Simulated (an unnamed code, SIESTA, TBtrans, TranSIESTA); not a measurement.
# Green-function transport: Au chain with one Pt atom in line (relaxed at zero bias, lead layers held), part 2 of 4

A study of how the conductance of Au chain with one Pt atom in line (relaxed at zero bias, lead layers held) changes with the level of theory. The current runs along the third cell vector; the first and last atoms are layers of the leads.

SIESTA 5.4.2, the unnamed code, TranSIESTA 5.4.2 and TBtrans 5.4.2; PBE, numerical atomic orbitals (DZP), PseudoDojo norm-conserving files converted to PSML; other levels are named step by step (the session's first sound run).

So far. Step 3 (The same cell by plane waves): The transmission at the Fermi level is 0.778. Step 3 (The same cell by plane waves): At the Fermi level the transmission is 0.778.

## Step 4: Bulk run of the lead

This step: PBE, numerical atomic orbitals (DZP), PseudoDojo norm-conserving files converted to PSML; periodic bulk run (SIESTA 5.4.2).

System of this step: principal layer of the lead. The cell holds 3 atoms: 3 Au. Its edges and angles: a = 9.000 Å, b = 9.000 Å, c = 7.800 Å, α = 90.0°, β = 90.0°, γ = 90.0°. Vacuum lies along a and b. The structure's axis is c.

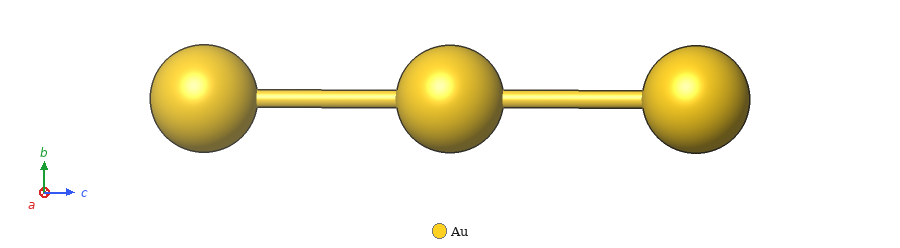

The cell of this step (gold yellow).

First the electrode alone: a periodic run of one principal layer, saved for the self-energies. Its Fermi level is the reference for all that follows.

Contents of ELEC.fdf:

```
SystemLabel ELEC
NumberOfAtoms 3
NumberOfSpecies 2
%block ChemicalSpeciesLabel
  1 79 Au
  2 78 Pt
%endblock ChemicalSpeciesLabel
LatticeConstant 1.0 Ang
%block LatticeVectors
  9.000000 0.000000 0.000000
  0.000000 9.000000 0.000000
  0.000000 0.000000 7.800000
%endblock LatticeVectors
AtomicCoordinatesFormat Ang
%block AtomicCoordinatesAndAtomicSpecies
  4.500000 4.500000 1.300000 1
  4.500000 4.500000 3.900000 1
  4.500000 4.500000 6.500000 1
%endblock AtomicCoordinatesAndAtomicSpecies
XC.Functional GGA
XC.Authors PBE
PAO.BasisSize DZP
PAO.EnergyShift 0.01 Ry
PAO.SplitNorm 0.15
Mesh.Cutoff 300 Ry
ElectronicTemperature 300 K
Spin non-polarized
MaxSCFIterations 200
SCF.MustConverge true
SCF.DM.Tolerance 0.0001
SCF.H.Tolerance 0.001 eV
SCF.Mixer.Method Pulay
SCF.Mixer.Weight 0.1
SCF.Mixer.History 10
WriteMullikenPop 1
%block kgrid.MonkhorstPack
  1 0 0 0.0
  0 1 0 0.0
  0 0 40 0.0
%endblock kgrid.MonkhorstPack
Diag.ParallelOverK true
TS.HS.Save true
TS.DE.Save true
```

The run is started by

```console
$ OMP_NUM_THREADS=1 mpirun -n 2 siesta ELEC.fdf > dzp.lead.out
```

The log of the run:

```text
[set-up: chosen lines alone; mixer, timer, moment and ruler lines and repeats of a warning are left out throughout]
                           *  WELCOME TO SIESTA  *
reinit: Reading from file ELEC.fdf
reinit: System Label: ELEC
Semicore shell(s) with  8 electrons included in the valence for Au
Semicore shell(s) with  8 electrons included in the valence for Pt
%block PAO.Basis                 # Define Basis set
# WARNING: This information might be incomplete!
Au                    5                    # Species label, number of l-shells
 n=5   0   1                         # n, l, Nzeta
   2.437
   1.000
 n=6   0   2                         # n, l, Nzeta
   6.130      4.444
   1.000      1.000
 n=5   1   1                         # n, l, Nzeta
   2.867
   1.000
 n=6   1   1                         # n, l, Nzeta
   6.130
   1.000
 n=5   2   2                         # n, l, Nzeta
   4.668      3.122
   1.000      1.000
Pt                    5                    # Species label, number of l-shells
 n=5   0   1                         # n, l, Nzeta
   2.496
   1.000
 n=6   0   2                         # n, l, Nzeta
   6.393      4.658
   1.000      1.000
 n=5   1   1                         # n, l, Nzeta
   2.949
   1.000
 n=6   1   1                         # n, l, Nzeta
   6.393
   1.000
 n=5   2   2                         # n, l, Nzeta
   4.859      3.270
   1.000      1.000
%endblock PAO.Basis
siesta: System type = chain
initatomlists: Number of atoms, orbitals, and projectors:      3    57    75
redata: Spin configuration                          = none
redata: Mesh Cutoff                                 =   300.0000 Ry
redata: Max. number of SCF Iter                     =      200
Total number of electrons:    57.000000
siesta: k-grid: Number of k-points = 21
Attempting to read DM from file... Failed...
InitMesh: MESH = 96 x 96 x 90 = 829440
InitMesh: Mesh cutoff (required, used) =   300.000   314.456 Ry
[...]
iscf     Eharris(eV)        E_KS(eV)     FreeEng(eV)     dDmax    Ef(eV) dHmax(eV)
   scf:    1   -12036.651964   -12069.793322   -12069.800829  2.848698 -1.172447 18.650198
   scf:    2   -12085.591232   -12078.174065   -12078.185500  0.502005 -2.370874 13.210020
   scf:    3   -12088.149033   -12086.633896   -12086.642523  1.531197 -5.346109  0.903008
   scf:    4   -12086.679911   -12086.687091   -12086.702963  0.134596 -5.117429  0.356707
   scf:    5   -12086.693511   -12086.691547   -12086.706920  0.034864 -5.230341  0.045730
   scf:    6   -12086.691497   -12086.691522   -12086.706924  0.000491 -5.233473  0.051174
   scf:    7   -12086.691103   -12086.691398   -12086.707091  0.008852 -5.222882  0.012846
   scf:    8   -12086.691464   -12086.691432   -12086.707098  0.001050 -5.224969  0.005352
mix: Pulay -- inversion failed, > SVD [rank/size] 4 / 7
   scf:    9   -12086.691456   -12086.691444   -12086.707100  0.000310 -5.225494  0.002673
   scf:   10   -12086.691446   -12086.691445   -12086.707100  0.000037 -5.225559  0.002410
   scf:   11   -12086.691448   -12086.691447   -12086.707100  0.000043 -5.225630  0.002093
   scf:   12   -12086.691455   -12086.691451   -12086.707100  0.000134 -5.225811  0.001113
   scf:   13   -12086.691459   -12086.691455   -12086.707100  0.000148 -5.226106  0.000018
   scf:   14   -12086.691455   -12086.691455   -12086.707100  0.000002 -5.226103  0.000007
SCF Convergence by DM+H criterion
max |DM_out - DM_in|         :     0.0000015187
max |H_out - H_in|      (eV) :     0.0000069674
SCF cycle converged after 14 iterations
[...]
siesta: E_KS(eV) =           -12086.6915
[...]
Max    0.000000    constrained
[...]
siesta: Final energy (eV):
siesta:  Band Struct. =   -1935.835544
siesta:       Kinetic =    3495.393377
siesta:       Hartree =    8542.808916
siesta:         Edftu =       0.000000
siesta:       Eso     =       0.000000
siesta:    Ext. field =       0.000000
siesta:         Exch. =   -2005.524824
siesta:         Corr. =    -120.420155
siesta:     Bulk bias =       0.000000
siesta:   Exch.-corr. =   -2125.944979
siesta:  Ion-electron =  -20992.085600
siesta:       Ion-ion =   -1006.863170
siesta:       Ekinion =       0.000000
siesta: D3 dispersion =       0.000000
siesta:         Total =  -12086.691455
siesta:         Fermi =      -5.226103
[...]
WARNING: BASIS_ENTHALPY and BASIS_HARRIS_ENTHALPY files are deprecated. They will be removed in future releases.
[...]
Mulliken Atomic Populations:
Atom #   charge [q] valence [e]  Species
     1     0.000000   19.000000  Au
     2    -0.000000   19.000000  Au
     3    -0.000000   19.000000  Au
--------------------
 Total    -0.000000
[...]
Job completed
Job completed
```

Numbers from this step:

| Property | Result |
| --- | --- |
| free energy | -12086.7071 eV |
| Fermi energy | -5.226 eV |
| orbitals | 57 |
| largest coupling past the next principal layer | 0 eV |

SIESTA lists orbital radii in bohr. The longest on the lead's atoms, 6.13 bohr, is 3.24 Å, so two such orbitals overlap up to 6.49 Å; the nearest atoms of layers two apart are 10.40 Å apart. The projectors of the pseudopotentials let the Hamiltonian reach a little farther than the overlap.

The open system couples each principal layer to its neighbours alone. The stored Hamiltonian has no element past the next layer.

## Step 5: Self-consistent junction, 0 V, case PBE, DZP

This step: PBE, numerical atomic orbitals (DZP), PseudoDojo norm-conserving files converted to PSML; open system by non-equilibrium Green functions (TranSIESTA 5.4.2).

System of this step: Au chain with one Pt atom in line as built, then relaxed. The cell holds 11 atoms: 10 Au and 1 Pt. Its edges and angles: a = 9.000 Å, b = 9.000 Å, c = 28.353 Å, α = 90.0°, β = 90.0°, γ = 90.0°. Regions: left electrode layer, 3 atoms (3 Au); scattering region, 5 atoms (4 Au and 1 Pt); right electrode layer, 3 atoms (3 Au). Vacuum lies along a and b. The structure's axis is c.

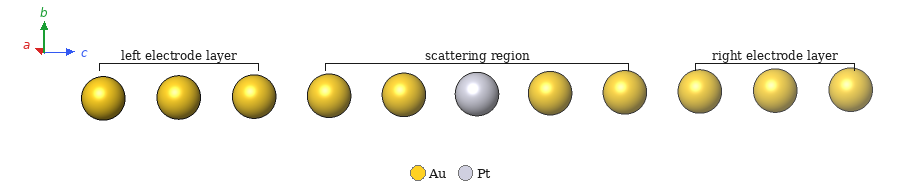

The cell of this step (gold yellow, platinum light grey).

Now the junction itself. A periodic cycle gives a start, then the density is found from Green functions with open boundaries, summed on a complex contour that starts below the deepest valence shell.

Contents of DEV.fdf:

```
SystemLabel DEV
NumberOfAtoms 11
NumberOfSpecies 2
%block ChemicalSpeciesLabel
  1 79 Au
  2 78 Pt
%endblock ChemicalSpeciesLabel
LatticeConstant 1.0 Ang
%block LatticeVectors
  9.000000 0.000000 0.000000
  0.000000 9.000000 0.000000
  0.000000 0.000000 28.353200
%endblock LatticeVectors
AtomicCoordinatesFormat Ang
%block AtomicCoordinatesAndAtomicSpecies
  4.500000 4.500000 1.300000 1
  4.500000 4.500000 3.900000 1
  4.500000 4.500000 6.500000 1
  4.500000 4.500000 9.081425 1
  4.500000 4.500000 11.658057 1
  4.500000 4.500000 14.176600 2
  4.500000 4.500000 16.695143 1
  4.500000 4.500000 19.271775 1
  4.500000 4.500000 21.853200 1
  4.500000 4.500000 24.453200 1
  4.500000 4.500000 27.053200 1
%endblock AtomicCoordinatesAndAtomicSpecies
XC.Functional GGA
XC.Authors PBE
PAO.BasisSize DZP
PAO.EnergyShift 0.01 Ry
PAO.SplitNorm 0.15
Mesh.Cutoff 300 Ry
ElectronicTemperature 300 K
Spin non-polarized
MaxSCFIterations 200
SCF.MustConverge true
SCF.DM.Tolerance 0.002
SCF.H.Tolerance 0.03 eV
TS.SCF.DM.Tolerance 0.0001
TS.SCF.H.Tolerance 2.205e-04 Ry
SCF.Mixer.Method Pulay
SCF.Mixer.Weight 0.1
SCF.Mixer.History 10
WriteMullikenPop 1
%block kgrid.MonkhorstPack
  1 0 0 0.0
  0 1 0 0.0
  0 0 6 0.0
%endblock kgrid.MonkhorstPack
%block TS.Elecs
  Left
  Right
%endblock TS.Elecs
%block TS.Elec.Left
  HS ELEC.TSHS
  DM-init bulk
  chemical-potential Left
  semi-inf-direction -A3
  electrode-position 1
  bulk true
  Eta 0.0001 eV
  Out-of-core true
  tbt.Out-of-core false
%endblock TS.Elec.Left
%block TS.Elec.Right
  HS ELEC.TSHS
  DM-init bulk
  chemical-potential Right
  semi-inf-direction +A3
  electrode-position end -1
  bulk true
  Eta 0.0001 eV
  Out-of-core true
  tbt.Out-of-core false
%endblock TS.Elec.Right
%block TS.ChemPots
  Left
  Right
%endblock TS.ChemPots
%block TS.ChemPot.Left
  mu V/2
  contour.eq
    begin
      C-Left
      T-Left
    end
%endblock TS.ChemPot.Left
%block TS.Contour.C-Left
  part circle
  from -130.0 eV + V/2 to -10 kT + V/2
  points 40
  method g-legendre
%endblock TS.Contour.C-Left
%block TS.Contour.T-Left
  part tail
  from prev to inf
  points 10
  method g-fermi
%endblock TS.Contour.T-Left
%block TS.ChemPot.Right
  mu -V/2
  contour.eq
    begin
      C-Right
      T-Right
    end
%endblock TS.ChemPot.Right
%block TS.Contour.C-Right
  part circle
  from -130.0 eV - V/2 to -10 kT - V/2
  points 40
  method g-legendre
%endblock TS.Contour.C-Right
%block TS.Contour.T-Right
  part tail
  from prev to inf
  points 10
  method g-fermi
%endblock TS.Contour.T-Right
TS.Elecs.Neglect.Principal true
TS.Contours.Eq.Pole 2.5 eV
%block TS.Contours.nEq
  neq
%endblock TS.Contours.nEq
%block TS.Contour.nEq.neq
  part line
  from -|V|/2 - 5 kT to |V|/2 + 5 kT
  delta 0.02 eV
  method mid-rule
%endblock TS.Contour.nEq.neq
SaveElectrostaticPotential true
DM.UseSaveDM true
SolutionMethod transiesta
TS.Voltage 0 eV
TS.SCF.dQ.Converge false
TS.Contours.nEq.Eta 0.005 eV
```

The run is started by

```console
$ OMP_NUM_THREADS=1 mpirun -n 2 siesta DEV.fdf > dzp.scf0.out
```

The log of the run:

```text
[set-up: chosen lines alone; mixer, timer, moment and ruler lines and repeats of a warning are left out throughout]
                           *  WELCOME TO SIESTA  *
reinit: Reading from file DEV.fdf
reinit: System Label: DEV
Semicore shell(s) with  8 electrons included in the valence for Au
Semicore shell(s) with  8 electrons included in the valence for Pt
# WARNING: This information might be incomplete!
siesta: System type = chain
initatomlists: Number of atoms, orbitals, and projectors:     11   209   282
redata: Spin configuration                          = none
redata: Mesh Cutoff                                 =   300.0000 Ry
redata: Max. number of SCF Iter                     =      200
Total number of electrons:   208.000000
siesta: k-grid: Number of k-points = 4
ts: Voltage                                         =    0.0000 Volts
ts: Electronic temperature                          =  300.000000 K
ts: Solution method                                 =    BTD
ts:           >> Electrodes <<
ts: >> Left
ts:   Semi-infinite direction for electrode         = negative wrt. E3
ts:   Chemical shift                                =    0.000000 eV
ts:   Electronic temperature                        =  300.000000 K
ts:   Bulk H, S in electrode region                 =    T
ts: >> Right
ts:   Semi-infinite direction for electrode         = positive wrt. E3
ts:   Chemical shift                                =    0.000000 eV
ts:   Electronic temperature                        =  300.000000 K
ts:   Bulk H, S in electrode region                 =    T
ts:            >> Residual contour <<
ts:    Number of poles                              =   16
ts:          >> Equilibrium contour <<
 Left principal cell is perfect!
 Right principal cell is perfect!
Attempting to read DM, EDM from TSDE file... Failed...
Attempting to read DM from file... Failed...
transiesta: Initialization run using siesta
InitMesh: MESH = 96 x 96 x 300 = 2764800
InitMesh: Mesh cutoff (required, used) =   300.000   309.414 Ry
[...]
iscf     Eharris(eV)        E_KS(eV)     FreeEng(eV)     dDmax    Ef(eV) dHmax(eV)
   scf:    1   -43645.111026   -43773.318183   -43773.346375  2.853360 -1.181713 22.216718
   scf:    2   -43826.419295   -43804.041560   -43804.094852  0.527875 -2.408481 21.981933
   scf:    3   -43650.008273   -43769.172858   -43769.198384  0.855184 -4.004475 42.032866
   scf:    4   -43828.093211   -43831.996304   -43832.050143  0.459090 -4.376056  9.777519
   scf:    5   -43836.264322   -43836.392070   -43836.490470  0.958296 -5.308177  4.227381
   scf:    6   -43832.450830   -43835.951758   -43836.049667  0.255176 -5.117945  7.645835
   scf:    7   -43836.097830   -43836.941965   -43837.032869  0.143571 -5.261478  2.466299
   scf:    8   -43835.630465   -43836.714055   -43836.819756  0.159023 -5.233158  4.307231
   scf:    9   -43836.941884   -43836.837733   -43836.942095  0.088522 -5.249067  3.490863
   scf:   10   -43836.909247   -43837.054364   -43837.151092  0.056740 -5.286506  0.976109
   scf:   11   -43835.940096   -43836.737420   -43836.849989  0.097556 -5.270929  4.097340
   scf:   12   -43836.872961   -43836.807926   -43836.918117  0.018849 -5.270580  3.692086
   scf:   13   -43836.883957   -43837.050160   -43837.149356  0.067572 -5.309796  1.042288
   scf:   14   -43837.077189   -43837.070092   -43837.169827  0.010340 -5.306674  0.232308
   scf:   15   -43837.072097   -43837.071413   -43837.170479  0.004442 -5.304069  0.140525
   scf:   16   -43837.070723   -43837.071141   -43837.170822  0.002471 -5.305956  0.098843
   scf:   17   -43837.069992   -43837.070741   -43837.170987  0.002710 -5.306027  0.037609
   scf:   18   -43837.071052   -43837.070916   -43837.171013  0.000701 -5.306320  0.008048
SCF Convergence by DM+H criterion
max |DM_out - DM_in|         :     0.0007013225
max |H_out - H_in|      (eV) :     0.0080481189
SCF cycle converged after 18 iterations
[...]
*  WELCOME TO TRANSIESTA  *
[...]
transiesta: Initializing bulk DM in electrodes.
[...]
transiesta: Charge distribution, target =    208.00000
Total charge                  [Q]  :    207.99449
Device                        [D]  :     93.52551
Left                          [E1] :    56.55667
Left                 / device [C1] :     0.45616
Right                         [E2] :    56.55667
Right                / device [C2] :     0.45616
Other                         [O]  :      0.44333
Excess charge                [dQ]  : -5.50806E-03
ts-q:         D        E1        C1        E2        C2         dQ
ts-q:    93.106    56.557     0.459    56.557     0.459 -0.419E+00
[...]
iscf     Eharris(eV)        E_KS(eV)     FreeEng(eV)     dDmax    Ef(eV) dHmax(eV)
ts-scf:    1   -51224.193224   -51227.583334   -51227.583334  0.073160 -5.306320  6.362602
ts-q:    95.772    56.557     0.458    56.557     0.458  0.224E+01
ts-scf:    2   -51191.967796   -51227.566639   -51227.566639  0.528495 -5.306320 27.942049
ts-q:    94.926    56.557     0.450    56.557     0.450  0.138E+01
[... further lines left out ...]
ts-q:    93.413    56.557     0.446    56.557     0.446 -0.139E+00
ts-scf:   16   -51229.071779   -51228.958071   -51228.958071  0.009480 -5.306320  2.558828
ts-q:    93.466    56.557     0.446    56.557     0.446 -0.862E-01
ts-scf:   17   -51229.631693   -51229.291680   -51229.291680  0.009744 -5.306320  1.734560
ts-q:    93.461    56.557     0.446    56.557     0.446 -0.911E-01
ts-scf:   18   -51229.227259   -51229.260434   -51229.260434  0.001178 -5.306320  1.819292
ts-q:    93.566    56.557     0.446    56.557     0.446  0.137E-01
ts-scf:   19   -51230.425495   -51229.873727   -51229.873727  0.031502 -5.306320  0.196112
ts-q:    93.571    56.557     0.446    56.557     0.446  0.193E-01
ts-scf:   20   -51229.932891   -51229.903282   -51229.903282  0.004627 -5.306320  0.331160
ts-q:    93.559    56.557     0.446    56.557     0.446  0.665E-02
ts-scf:   21   -51229.770129   -51229.837665   -51229.837665  0.002053 -5.306320  0.149993
ts-q:    93.559    56.557     0.446    56.557     0.446  0.675E-02
ts-scf:   22   -51229.834275   -51229.836069   -51229.836069  0.002821 -5.306320  0.064337
ts-q:    93.554    56.557     0.446    56.557     0.446  0.202E-02
ts-scf:   23   -51229.787697   -51229.812220   -51229.812220  0.000857 -5.306320  0.011539
ts-q:    93.556    56.557     0.446    56.557     0.446  0.364E-02
ts-scf:   24   -51229.830649   -51229.821348   -51229.821348  0.000583 -5.306320  0.018992
ts-q:    93.555    56.557     0.446    56.557     0.446  0.327E-02
ts-scf:   25   -51229.817482   -51229.819437   -51229.819437  0.000104 -5.306320  0.012208
ts-q:    93.555    56.557     0.446    56.557     0.446  0.262E-02
ts-scf:   26   -51229.812408   -51229.815963   -51229.815963  0.000159 -5.306320  0.000139
ts-q:    93.555    56.557     0.446    56.557     0.446  0.262E-02
ts-scf:   27   -51229.815962   -51229.815963   -51229.815963  0.000008 -5.306320  0.000124
SCF Convergence by DM+H criterion
max |DM_out - DM_in|         :     0.0000081047
max |H_out - H_in|      (eV) :     0.0001242076
     Q(TS) - Q(dev)          :     0.0026234035
SCF cycle converged after 27 iterations
[...]
siesta: E_KS(eV) =           -43837.2968
[...]
Max    0.596501    constrained
[...]
Max    0.596501    constrained
[...]
transiesta: Charge distribution, target =    208.00000
Total charge                  [Q]  :    208.00262
Device                        [D]  :     93.55477
Left                          [E1] :    56.55667
Left                 / device [C1] :     0.44560
Right                         [E2] :    56.55667
Right                / device [C2] :     0.44560
Other                         [O]  :      0.44333
Excess charge                [dQ]  :  2.62340E-03
[...]
siesta: Final energy (eV):
siesta:  Band Struct. =   -7104.576908
siesta:       Kinetic =   12662.431430
siesta:       Hartree =   31046.675468
siesta:         Edftu =       0.000000
siesta:       Eso     =       0.000000
siesta:    Ext. field =       0.000000
siesta:         Exch. =   -7290.536379
siesta:         Corr. =    -439.157679
siesta:     Bulk bias =       0.000000
siesta:   Exch.-corr. =   -7729.694058
siesta:  Ion-electron =  -76319.012492
siesta:       Ion-ion =   -3497.697191
siesta:       Ekinion =       0.000000
siesta: D3 dispersion =       0.000000
siesta:         Total =  -43837.296844
ts:         E-dN  =       0.000000
ts:     Band Stru =   -3229.041214
ts:       Kinetic =    5674.638523
ts:      Ion-elec =  -76723.738704
ts:         Total =  -51229.815963
siesta:         Fermi =      -5.306320
siesta: Atomic forces (eV/Ang):
siesta:      1    0.000000    0.000000   -0.002274
siesta:      2   -0.000000    0.000000    0.063784
siesta:      3   -0.000000   -0.000000    0.532584
siesta:      4   -0.000000   -0.000000   -0.596500
siesta:      5   -0.000000    0.000000   -0.003052
siesta:      6    0.000000    0.000000   -0.000001
siesta:      7    0.000000    0.000000    0.003051
siesta:      8    0.000000    0.000000    0.596501
siesta:      9    0.000000    0.000000   -0.532584
siesta:     10    0.000000    0.000000   -0.063783
siesta:     11   -0.000000    0.000000    0.002274
siesta: ----------------------------------------
siesta:    Tot    0.000000    0.000000   -0.000000
[...]
WARNING: BASIS_ENTHALPY and BASIS_HARRIS_ENTHALPY files are deprecated. They will be removed in future releases.
[...]
Mulliken Atomic Populations:
Atom #   charge [q] valence [e]  Species
     1     0.000000   19.000000  Au
     2    -0.000113   19.000113  Au
     3    -0.001018   19.001018  Au
     4    -0.004334   19.004334  Au
     5     0.019924   18.980076  Au
     6    -0.031542   18.031542  Pt
     7     0.019924   18.980076  Au
     8    -0.004335   19.004335  Au
     9    -0.001018   19.001018  Au
    10    -0.000113   19.000113  Au
    11    -0.000000   19.000000  Au
--------------------
 Total    -0.002623
[...]
dhscf: Vacuum level (max, mean) =    0.108640    0.075689 eV
[...]
Job completed
Job completed
```

Numbers from this step:

```
orbitals                         : 209
excess charge of the open region : 0.00262 e
```

The open region is not held to a fixed charge; it ends 0.0026 electron over neutrality, which is small.

(Continued in part 3 of 4.)

[Logs are printed without paths, hosts, clocks, repeated set-up lines and the standing remarks that a program may print on its own settings, such as how far it seeks lower states.]

[Hosts, paths, dates, database ids (printed as entryN), source tags and the programs' standing remarks are cut or masked in the printed files.]

[The hand estimate by Mott's formula is printed only where it lies within 25 % of the full integral.]
